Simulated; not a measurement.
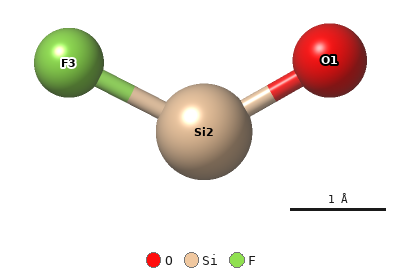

Figure 1. The input geometry of the first run (ball-and-stick view, seen on its broad side; atoms are numbered from 1 in the order of the input).

## What a change does: single-point calculation on SiOF

System: SiOF, multiplicity 2, SMILES O=[Si]F.
Method of the first run: UKS r2SCAN-D4/def2-TZVPP.

The geometry: displaced from a GFN2-xTB structure. Text and figures count atoms from 1; the logs count them from 0 in places.

The input, the first run:
```yaml
crystal:
  periodic: [false, false, false]
  atoms:
    - {symbol: O, position_ang: [0.259100, 1.327300, 0.312700]}
    - {symbol: Si, position_ang: [0.422500, -0.180400, 0.178200]}
    - {symbol: F, position_ang: [-0.677800, -1.121100, -0.505500]}
basis:
  gaussian: {orbitals: def2-TZVPP}
magnetization: {spin_polarized: true, initial_magnetization: 1}
hamiltonian: {xc: r2scan, dispersion: d4}
output: {forces: true}
```

Hardware: 4 CPU threads, shared host.

Output (the first run):
```
Functional definition: r2SCAN
  parameter k0 = 0.174
  parameter k1 = 0.065
  parameter a1 = 4.9479
  exchange = r2scan_x(k0 = k0, k1 = k1, a1 = a1)
  correlation = r2scan_c
595 factors; their error is unknown
mean field evaluation 1: about -12631.4335 eV, gradient 5.4e1 eV
mean field evaluation 2: about -12496.0516 eV, gradient 1.5e2 eV
mean field evaluation 4: about -12640.2530 eV, gradient 2.3e1 eV
mean field evaluation 8: about -12641.6820 eV, gradient 8.1e-2 eV
mean field evaluation 16: about -12641.6656 eV, gradient 7.3e-4 eV
mean field -12641.66558263 eV, -464.5726413331 hartree, gradient 5.1e-5 eV, S^2 0.757798; 0 other end points of the search recorded, 0 dependent functions left out
the calculation of the forces begins
reference -12641.66559289 eV, -464.5726417101 hartree; 16, 15 occupied and 88, 89 virtual orbitals, 595 factors
Total energy: -12641.67444539 eV, -464.5729670335 hartree
Atom 0 at     0.259100     1.327300     0.312700 Å, force     0.141804     0.159571     0.093606 eV/Å
Atom 1 at     0.422500    -0.180400     0.178200 Å, force    -0.471731    -0.223636    -0.267380 eV/Å
Atom 2 at    -0.677800    -1.121100    -0.505500 Å, force     0.329927     0.064064     0.173774 eV/Å
Dipole moment:     0.194563    -0.519753     0.022596 e Å
```

For the second run the input was changed thus:
```diff
-hamiltonian: {xc: r2scan, dispersion: d4}
+correlation: {method: ccsd_t}
+scf: {omitted_lower_state_checks: [cluster_reference]}
```

What does this change do to the results?

The total energies belong to different models, so their difference says nothing on which is more stable or more accurate. The largest force goes from 0.587 to 0.832 eV/Å.

Output (the second run):
```
Functional definition: HF
  exchange = exact_x
  correlation = 0
these checks for a lower state are left out or cut short: cluster_reference
660 factors; integrals over basis functions are off by at most 1.4e-3 eV
mean field evaluation 1: about -12603.2731 eV, gradient 3.6e1 eV
mean field evaluation 2: about -12603.2767 eV, gradient 3.6e1 eV
mean field evaluation 4: about -12608.1912 eV, gradient 3.7e0 eV
mean field evaluation 8: about -12608.3223 eV, gradient 2.5e-1 eV
mean field evaluation 16: about -12606.7506 eV, gradient 2.8e0 eV
mean field evaluation 32: about -12608.3240 eV, gradient 9.0e-6 eV
mean field evaluation 64: about -12606.8361 eV, gradient 1.2e0 eV
mean field -12608.32399036 eV, -463.3473604168 hartree, gradient 2.8e-6 eV, S^2 0.767595; 8 other end points of the search recorded, 0 dependent functions left out
7 core orbitals not correlated: weight in the atoms' cores, before any rotation towards them, 1.000 or more for the frozen orbitals, at most 0.000 for the correlated occupied ones
reference -12608.32399036 eV, -463.3473604168 hartree; 9, 8 occupied and 88, 89 virtual orbitals, 660 factors
second order -15.78783106 eV of doubles, -0.00000000 eV of singles
cycle   1  -15.15492229 eV  change    6.3e-1 eV  update   1.3e-1
cycle   2  -15.60650466 eV  change   -4.5e-1 eV  update   4.7e-2
cycle   3  -15.74548611 eV  change   -1.4e-1 eV  update   2.6e-2
cycle   4  -15.73944040 eV  change    6.0e-3 eV  update   9.0e-3
cycle   5  -15.73307671 eV  change    6.4e-3 eV  update   4.2e-3
cycle   6  -15.73522916 eV  change   -2.2e-3 eV  update   2.2e-3
cycle   7  -15.73599054 eV  change   -7.6e-4 eV  update   1.4e-3
cycle   8  -15.73603994 eV  change   -4.9e-5 eV  update   8.0e-4
cycle   9  -15.73629119 eV  change   -2.5e-4 eV  update   4.5e-4
cycle  10  -15.73604807 eV  change    2.4e-4 eV  update   2.1e-4
cycle  11  -15.73613100 eV  change   -8.3e-5 eV  update   1.0e-4
cycle  12  -15.73619981 eV  change   -6.9e-5 eV  update   5.1e-5
cycle  13  -15.73618357 eV  change    1.6e-5 eV  update   2.6e-5
cycle  14  -15.73618466 eV  change   -1.1e-6 eV  update   1.3e-5
cycle  15  -15.73617368 eV  change    1.1e-5 eV  update   5.6e-6
cycle  16  -15.73617403 eV  change   -3.5e-7 eV  update   2.1e-6
cycle  17  -15.73617473 eV  change   -7.0e-7 eV  update   8.6e-7
cycle  18  -15.73617525 eV  change   -5.2e-7 eV  update   3.8e-7
perturbative correction -0.65360481 eV, -0.0240195336 hartree
the calculation of the forces begins
Total energy: -12624.71377041 eV, -463.9496737244 hartree
Atom 0 at     0.259100     1.327300     0.312700 Å, force     0.155010     0.418813     0.137337 eV/Å
Atom 1 at     0.422500    -0.180400     0.178200 Å, force    -0.566725    -0.496208    -0.353824 eV/Å
Atom 2 at    -0.677800    -1.121100    -0.505500 Å, force     0.411715     0.077395     0.216486 eV/Å
Dipole moment:     0.212248    -0.518000     0.031670 e Å
Checks for a lower state left out: cluster_reference
```

The two runs side by side:

| quantity | the first run | the second run |
| --- | --- | --- |
| outcome | converged | converged |
| total energy (hartree) | −464.572967 | −463.949674 |
| dipole moment (D) | 2.67 | 2.69 |
| ⟨S²⟩ | 0.758 | 0.768 |
| largest force (eV/Å) | 0.587 | 0.832 |
| basis functions | 104 | 104 |
| wall time (shared host) | 0.85 s | 21 s |
